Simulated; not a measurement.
# Molecular dynamics of WH$_{7}$ (part 1 of 3)

The run: molecular dynamics of WH$_{7}$, multiplicity 2. Method and program: UKS PBE0-D4/def2-SVP.

It belongs to a series of runs on one base structure; here: dynamics from the highest image of the converged band. Figures and captions count atoms from 1; the log counts them from 0 in places.

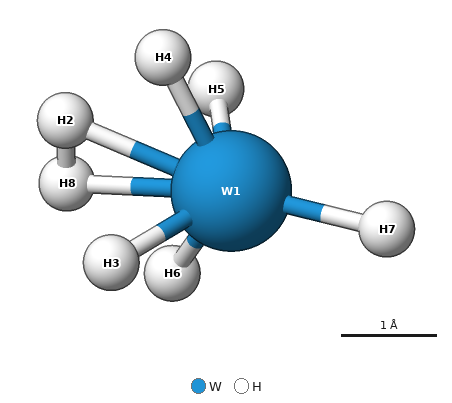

Fig. 1: The input geometry (ball-and-stick view, seen at a tilt; atoms are numbered from 1 in the order of the input). Sticks mark near contacts.

**The input**
```yaml
crystal:
  periodic: [false, false, false]
  atoms:
    - { symbol: W, position_ang: [0.040475, -0.005425, -0.236614] }
    - { symbol: H, position_ang: [0.005894, 0.434137, 1.634588] }
    - { symbol: H, position_ang: [1.546605, 0.014112, 0.530827] }
    - { symbol: H, position_ang: [-0.131424, 1.494518, 0.53505] }
    - { symbol: H, position_ang: [-1.456701, -0.012261, 0.522757] }
    - { symbol: H, position_ang: [-0.119495, -1.492685, 0.560738] }
    - { symbol: H, position_ang: [0.078287, -0.021141, -2.009888] }
    - { symbol: H, position_ang: [0.036356, -0.411257, 1.642541] }
magnetization:
  spin_polarized: true
  initial_magnetization: 1
basis:
  gaussian: { orbitals: def2-SVP }
hamiltonian:
  xc: pbe0
  dispersion: d4
md:
  timestep: 0.5
  n_steps: 165
  ensemble: nve
  temperature: 300.0
  initial_velocities: maxwell_boltzmann
  seed: 7790
```

Launch command:
```bash
dft run input.yaml --threads 1 --pin off --max-ram 2048MiB --backend cpu --events-out ev --progress --plain --runs-dir out
```

**The program's output**
```
Engine: dft, aarch64-unknown-linux-gnu
Functional definition: PBE0
  parameter a = 0.25
  parameter kappa = 0.804
  parameter beta = 0.06672455060314922
  exchange = (1 - a)*pbe_x(kappa = kappa, mu = beta*pi^2/3) + a*exact_x
  correlation = pbe_c(beta = beta)
746 factors; integrals over basis functions are off by at most 3.9e-4 eV
mean field evaluation 1: about -1934.1469 eV, gradient 1.1e1 eV
mean field evaluation 2: about -1934.3810 eV, gradient 9.6e0 eV
mean field evaluation 4: about -1934.8064 eV, gradient 1.4e0 eV
mean field evaluation 8: about -1934.8474 eV, gradient 6.7e-2 eV
mean field evaluation 16: about -1934.8475 eV, gradient 3.6e-5 eV
mean field -1934.84746438 eV, -71.1043328294 hartree, gradient 3.6e-5 eV, S^2 0.759239; 0 other end points of the search recorded, 0 dependent functions left out
the calculation of the forces begins
reference -1934.84750095 eV, -71.1043341732 hartree; 11, 10 occupied and 56, 57 virtual orbitals, 746 factors
md step     0: t =     0.00 fs  T =   300.0 K  F+E_penalty+E_count = -1934.95860602 eV  E_kin = 0.232668 eV  conserved = -1934.72593802 eV  (30 SCF iters)
these checks for a lower state are left out or cut short: starts, cluster_reference, orbital_swaps, neighbouring_geometries, increment
746 factors; integrals over basis functions are off by at most 4.0e-4 eV
mean field -1934.84199292 eV, -71.1041317566 hartree, gradient 1.6e-5 eV, S^2 0.759013; 0 other end points of the search recorded, 0 dependent functions left out
the calculation of the forces begins
reference -1934.84202929 eV, -71.1041330934 hartree; 11, 10 occupied and 56, 57 virtual orbitals, 746 factors
md step     1: t =     0.50 fs  T =   293.1 K  F+E_penalty+E_count = -1934.95321704 eV  E_kin = 0.227297 eV  conserved = -1934.72592044 eV  (34 SCF iters, 9 dispersion substeps)
[... from here on the SCF iterations and repeated set-up lines of each step are left out, up to the last step ...]
md step     2: t =     1.00 fs  T =   273.5 K  F+E_penalty+E_count = -1934.93788399 eV  E_kin = 0.212087 eV  conserved = -1934.72579660 eV  (35 SCF iters, 9 dispersion substeps)
md step     3: t =     1.50 fs  T =   243.8 K  F+E_penalty+E_count = -1934.91470092 eV  E_kin = 0.189113 eV  conserved = -1934.72558756 eV  (34 SCF iters, 9 dispersion substeps)
md step     4: t =     2.00 fs  T =   208.5 K  F+E_penalty+E_count = -1934.88704984 eV  E_kin = 0.161707 eV  conserved = -1934.72534243 eV  (35 SCF iters, 9 dispersion substeps)
md step     5: t =     2.50 fs  T =   172.4 K  F+E_penalty+E_count = -1934.85883267 eV  E_kin = 0.133712 eV  conserved = -1934.72512034 eV  (35 SCF iters, 9 dispersion substeps)
md step     6: t =     3.00 fs  T =   140.0 K  F+E_penalty+E_count = -1934.83356972 eV  E_kin = 0.108602 eV  conserved = -1934.72496757 eV  (35 SCF iters, 9 dispersion substeps)
md step     7: t =     3.50 fs  T =   114.5 K  F+E_penalty+E_count = -1934.81369564 eV  E_kin = 0.088794 eV  conserved = -1934.72490185 eV  (37 SCF iters, 9 dispersion substeps)
md step     8: t =     4.00 fs  T =    97.2 K  F+E_penalty+E_count = -1934.80027536 eV  E_kin = 0.075362 eV  conserved = -1934.72491336 eV  (37 SCF iters, 9 dispersion substeps)
md step     9: t =     4.50 fs  T =    87.9 K  F+E_penalty+E_count = -1934.79314007 eV  E_kin = 0.068163 eV  conserved = -1934.72497730 eV  (36 SCF iters, 9 dispersion substeps)
md step    10: t =     5.00 fs  T =    85.4 K  F+E_penalty+E_count = -1934.79126862 eV  E_kin = 0.066202 eV  conserved = -1934.72506640 eV  (35 SCF iters, 9 dispersion substeps)
md step    11: t =     5.50 fs  T =    87.8 K  F+E_penalty+E_count = -1934.79321772 eV  E_kin = 0.068060 eV  conserved = -1934.72515820 eV  (36 SCF iters, 9 dispersion substeps)
md step    12: t =     6.00 fs  T =    93.2 K  F+E_penalty+E_count = -1934.79748235 eV  E_kin = 0.072245 eV  conserved = -1934.72523695 eV  (35 SCF iters, 9 dispersion substeps)
md step    13: t =     6.50 fs  T =    99.9 K  F+E_penalty+E_count = -1934.80274831 eV  E_kin = 0.077454 eV  conserved = -1934.72529383 eV  (34 SCF iters, 9 dispersion substeps)
md step    14: t =     7.00 fs  T =   106.6 K  F+E_penalty+E_count = -1934.80803383 eV  E_kin = 0.082707 eV  conserved = -1934.72532659 eV  (35 SCF iters, 9 dispersion substeps)
md step    15: t =     7.50 fs  T =   112.7 K  F+E_penalty+E_count = -1934.81272806 eV  E_kin = 0.087390 eV  conserved = -1934.72533852 eV  (35 SCF iters, 9 dispersion substeps)
md step    16: t =     8.00 fs  T =   117.6 K  F+E_penalty+E_count = -1934.81654436 eV  E_kin = 0.091208 eV  conserved = -1934.72533672 eV  (37 SCF iters, 9 dispersion substeps)
md step    17: t =     8.50 fs  T =   121.3 K  F+E_penalty+E_count = -1934.81941856 eV  E_kin = 0.094090 eV  conserved = -1934.72532885 eV  (32 SCF iters, 9 dispersion substeps)
md step    18: t =     9.00 fs  T =   123.9 K  F+E_penalty+E_count = -1934.82139739 eV  E_kin = 0.096077 eV  conserved = -1934.72531989 eV  (36 SCF iters, 9 dispersion substeps)
md step    19: t =     9.50 fs  T =   125.4 K  F+E_penalty+E_count = -1934.82256518 eV  E_kin = 0.097255 eV  conserved = -1934.72530995 eV  (35 SCF iters, 9 dispersion substeps)
md step    20: t =    10.00 fs  T =   126.0 K  F+E_penalty+E_count = -1934.82304487 eV  E_kin = 0.097751 eV  conserved = -1934.72529406 eV  (35 SCF iters, 9 dispersion substeps)
md step    21: t =    10.50 fs  T =   126.1 K  F+E_penalty+E_count = -1934.82307793 eV  E_kin = 0.097814 eV  conserved = -1934.72526392 eV  (37 SCF iters, 9 dispersion substeps)
md step    22: t =    11.00 fs  T =   126.3 K  F+E_penalty+E_count = -1934.82314436 eV  E_kin = 0.097930 eV  conserved = -1934.72521412 eV  (36 SCF iters, 9 dispersion substeps)
md step    23: t =    11.50 fs  T =   127.5 K  F+E_penalty+E_count = -1934.82403287 eV  E_kin = 0.098884 eV  conserved = -1934.72514905 eV  (36 SCF iters, 9 dispersion substeps)
md step    24: t =    12.00 fs  T =   131.1 K  F+E_penalty+E_count = -1934.82675750 eV  E_kin = 0.101670 eV  conserved = -1934.72508730 eV  (36 SCF iters, 9 dispersion substeps)
md step    25: t =    12.50 fs  T =   138.2 K  F+E_penalty+E_count = -1934.83226616 eV  E_kin = 0.107210 eV  conserved = -1934.72505666 eV  (36 SCF iters, 9 dispersion substeps)
md step    26: t =    13.00 fs  T =   149.5 K  F+E_penalty+E_count = -1934.84101488 eV  E_kin = 0.115934 eV  conserved = -1934.72508119 eV  (36 SCF iters, 9 dispersion substeps)
md step    27: t =    13.50 fs  T =   164.3 K  F+E_penalty+E_count = -1934.85260510 eV  E_kin = 0.127438 eV  conserved = -1934.72516687 eV  (36 SCF iters, 9 dispersion substeps)
md step    28: t =    14.00 fs  T =   181.0 K  F+E_penalty+E_count = -1934.86569683 eV  E_kin = 0.140400 eV  conserved = -1934.72529638 eV  (35 SCF iters, 9 dispersion substeps)
md step    29: t =    14.50 fs  T =   197.1 K  F+E_penalty+E_count = -1934.87827229 eV  E_kin = 0.152835 eV  conserved = -1934.72543745 eV  (35 SCF iters, 9 dispersion substeps)
md step    30: t =    15.00 fs  T =   209.6 K  F+E_penalty+E_count = -1934.88813100 eV  E_kin = 0.162574 eV  conserved = -1934.72555743 eV  (36 SCF iters, 9 dispersion substeps)
md step    31: t =    15.50 fs  T =   216.3 K  F+E_penalty+E_count = -1934.89340185 eV  E_kin = 0.167768 eV  conserved = -1934.72563355 eV  (35 SCF iters, 9 dispersion substeps)
md step    32: t =    16.00 fs  T =   215.7 K  F+E_penalty+E_count = -1934.89290927 eV  E_kin = 0.167254 eV  conserved = -1934.72565523 eV  (35 SCF iters, 9 dispersion substeps)
md step    33: t =    16.50 fs  T =   207.2 K  F+E_penalty+E_count = -1934.88634864 eV  E_kin = 0.160727 eV  conserved = -1934.72562191 eV  (35 SCF iters, 9 dispersion substeps)
md step    34: t =    17.00 fs  T =   191.8 K  F+E_penalty+E_count = -1934.87430385 eV  E_kin = 0.148765 eV  conserved = -1934.72553860 eV  (35 SCF iters, 9 dispersion substeps)
md step    35: t =    17.50 fs  T =   171.2 K  F+E_penalty+E_count = -1934.85815938 eV  E_kin = 0.132744 eV  conserved = -1934.72541567 eV  (31 SCF iters, 9 dispersion substeps)
md step    36: t =    18.00 fs  T =   147.8 K  F+E_penalty+E_count = -1934.83992314 eV  E_kin = 0.114654 eV  conserved = -1934.72526901 eV  (35 SCF iters, 9 dispersion substeps)
md step    37: t =    18.50 fs  T =   124.9 K  F+E_penalty+E_count = -1934.82195871 eV  E_kin = 0.096838 eV  conserved = -1934.72512047 eV  (35 SCF iters, 9 dispersion substeps)
md step    38: t =    19.00 fs  T =   105.3 K  F+E_penalty+E_count = -1934.80662969 eV  E_kin = 0.081634 eV  conserved = -1934.72499528 eV  (35 SCF iters, 9 dispersion substeps)
md step    39: t =    19.50 fs  T =    91.5 K  F+E_penalty+E_count = -1934.79590006 eV  E_kin = 0.070984 eV  conserved = -1934.72491633 eV  (35 SCF iters, 9 dispersion substeps)
md step    40: t =    20.00 fs  T =    85.2 K  F+E_penalty+E_count = -1934.79098550 eV  E_kin = 0.066088 eV  conserved = -1934.72489746 eV  (35 SCF iters, 9 dispersion substeps)
md step    41: t =    20.50 fs  T =    86.7 K  F+E_penalty+E_count = -1934.79217445 eV  E_kin = 0.067236 eV  conserved = -1934.72493884 eV  (35 SCF iters, 9 dispersion substeps)
md step    42: t =    21.00 fs  T =    95.2 K  F+E_penalty+E_count = -1934.79887186 eV  E_kin = 0.073844 eV  conserved = -1934.72502807 eV  (35 SCF iters, 9 dispersion substeps)
md step    43: t =    21.50 fs  T =   109.1 K  F+E_penalty+E_count = -1934.80976830 eV  E_kin = 0.084623 eV  conserved = -1934.72514498 eV  (36 SCF iters, 9 dispersion substeps)
md step    44: t =    22.00 fs  T =   126.1 K  F+E_penalty+E_count = -1934.82303542 eV  E_kin = 0.097768 eV  conserved = -1934.72526697 eV  (36 SCF iters, 9 dispersion substeps)
md step    45: t =    22.50 fs  T =   143.4 K  F+E_penalty+E_count = -1934.83660612 eV  E_kin = 0.111233 eV  conserved = -1934.72537358 eV  (36 SCF iters, 9 dispersion substeps)
md step    46: t =    23.00 fs  T =   158.8 K  F+E_penalty+E_count = -1934.84858675 eV  E_kin = 0.123137 eV  conserved = -1934.72544995 eV  (36 SCF iters, 9 dispersion substeps)
md step    47: t =    23.50 fs  T =   170.4 K  F+E_penalty+E_count = -1934.85763183 eV  E_kin = 0.132142 eV  conserved = -1934.72548979 eV  (36 SCF iters, 9 dispersion substeps)
md step    48: t =    24.00 fs  T =   177.4 K  F+E_penalty+E_count = -1934.86305547 eV  E_kin = 0.137562 eV  conserved = -1934.72549393 eV  (37 SCF iters, 9 dispersion substeps)
md step    49: t =    24.50 fs  T =   179.6 K  F+E_penalty+E_count = -1934.86475630 eV  E_kin = 0.139290 eV  conserved = -1934.72546640 eV  (38 SCF iters, 9 dispersion substeps)
md step    50: t =    25.00 fs  T =   177.6 K  F+E_penalty+E_count = -1934.86312760 eV  E_kin = 0.137715 eV  conserved = -1934.72541276 eV  (36 SCF iters, 9 dispersion substeps)
md step    51: t =    25.50 fs  T =   172.3 K  F+E_penalty+E_count = -1934.85897328 eV  E_kin = 0.133632 eV  conserved = -1934.72534104 eV  (35 SCF iters, 9 dispersion substeps)
md step    52: t =    26.00 fs  T =   165.2 K  F+E_penalty+E_count = -1934.85339399 eV  E_kin = 0.128133 eV  conserved = -1934.72526088 eV  (35 SCF iters, 9 dispersion substeps)
md step    53: t =    26.50 fs  T =   157.9 K  F+E_penalty+E_count = -1934.84763911 eV  E_kin = 0.122457 eV  conserved = -1934.72518252 eV  (31 SCF iters, 9 dispersion substeps)
md step    54: t =    27.00 fs  T =   151.9 K  F+E_penalty+E_count = -1934.84294030 eV  E_kin = 0.117824 eV  conserved = -1934.72511630 eV  (36 SCF iters, 9 dispersion substeps)
md step    55: t =    27.50 fs  T =   148.6 K  F+E_penalty+E_count = -1934.84034730 eV  E_kin = 0.115276 eV  conserved = -1934.72507086 eV  (36 SCF iters, 9 dispersion substeps)
md step    56: t =    28.00 fs  T =   149.0 K  F+E_penalty+E_count = -1934.84058803 eV  E_kin = 0.115536 eV  conserved = -1934.72505206 eV  (36 SCF iters, 9 dispersion substeps)
md step    57: t =    28.50 fs  T =   153.3 K  F+E_penalty+E_count = -1934.84396808 eV  E_kin = 0.118905 eV  conserved = -1934.72506335 eV  (35 SCF iters, 9 dispersion substeps)
md step    58: t =    29.00 fs  T =   161.4 K  F+E_penalty+E_count = -1934.85031478 eV  E_kin = 0.125210 eV  conserved = -1934.72510510 eV  (35 SCF iters, 9 dispersion substeps)
md step    59: t =    29.50 fs  T =   172.5 K  F+E_penalty+E_count = -1934.85897165 eV  E_kin = 0.133797 eV  conserved = -1934.72517444 eV  (35 SCF iters, 9 dispersion substeps)
md step    60: t =    30.00 fs  T =   185.1 K  F+E_penalty+E_count = -1934.86884501 eV  E_kin = 0.143580 eV  conserved = -1934.72526539 eV  (35 SCF iters, 9 dispersion substeps)
md step    61: t =    30.50 fs  T =   197.4 K  F+E_penalty+E_count = -1934.87850315 eV  E_kin = 0.153134 eV  conserved = -1934.72536907 eV  (35 SCF iters, 9 dispersion substeps)
md step    62: t =    31.00 fs  T =   207.4 K  F+E_penalty+E_count = -1934.88632506 eV  E_kin = 0.160852 eV  conserved = -1934.72547351 eV  (35 SCF iters, 9 dispersion substeps)
md step    63: t =    31.50 fs  T =   212.9 K  F+E_penalty+E_count = -1934.89069302 eV  E_kin = 0.165128 eV  conserved = -1934.72556525 eV  (35 SCF iters, 9 dispersion substeps)
md step    64: t =    32.00 fs  T =   212.2 K  F+E_penalty+E_count = -1934.89021263 eV  E_kin = 0.164583 eV  conserved = -1934.72562973 eV  (35 SCF iters, 9 dispersion substeps)
md step    65: t =    32.50 fs  T =   204.1 K  F+E_penalty+E_count = -1934.88394367 eV  E_kin = 0.158290 eV  conserved = -1934.72565321 eV  (34 SCF iters, 9 dispersion substeps)
md step    66: t =    33.00 fs  T =   188.2 K  F+E_penalty+E_count = -1934.87161417 eV  E_kin = 0.145990 eV  conserved = -1934.72562458 eV  (34 SCF iters, 9 dispersion substeps)
md step    67: t =    33.50 fs  T =   165.4 K  F+E_penalty+E_count = -1934.85378590 eV  E_kin = 0.128247 eV  conserved = -1934.72553866 eV  (35 SCF iters, 9 dispersion substeps)
md step    68: t =    34.00 fs  T =   137.4 K  F+E_penalty+E_count = -1934.83192571 eV  E_kin = 0.106527 eV  conserved = -1934.72539876 eV  (35 SCF iters, 9 dispersion substeps)
md step    69: t =    34.50 fs  T =   107.2 K  F+E_penalty+E_count = -1934.80833632 eV  E_kin = 0.083116 eV  conserved = -1934.72522002 eV  (35 SCF iters, 9 dispersion substeps)
md step    70: t =    35.00 fs  T =    78.5 K  F+E_penalty+E_count = -1934.78590660 eV  E_kin = 0.060877 eV  conserved = -1934.72502930 eV  (34 SCF iters, 9 dispersion substeps)
md step    71: t =    35.50 fs  T =    55.2 K  F+E_penalty+E_count = -1934.76768379 eV  E_kin = 0.042823 eV  conserved = -1934.72486114 eV  (31 SCF iters, 9 dispersion substeps)
md step    72: t =    36.00 fs  T =    40.7 K  F+E_penalty+E_count = -1934.75633273 eV  E_kin = 0.031583 eV  conserved = -1934.72474995 eV  (36 SCF iters, 9 dispersion substeps)
md step    73: t =    36.50 fs  T =    37.2 K  F+E_penalty+E_count = -1934.75360741 eV  E_kin = 0.028888 eV  conserved = -1934.72471948 eV  (35 SCF iters, 9 dispersion substeps)
md step    74: t =    37.00 fs  T =    45.4 K  F+E_penalty+E_count = -1934.75998734 eV  E_kin = 0.035212 eV  conserved = -1934.72477543 eV  (35 SCF iters, 9 dispersion substeps)
md step    75: t =    37.50 fs  T =    64.1 K  F+E_penalty+E_count = -1934.77459046 eV  E_kin = 0.049687 eV  conserved = -1934.72490364 eV  (36 SCF iters, 9 dispersion substeps)
```

The PBE0-D4/def2-SVP dynamics run behind this (8 atoms in its input) took 9.4 min on one thread of Arm Neoverse V2, with a peak memory of 0.15 GiB. The host was shared, and the program was a development build.
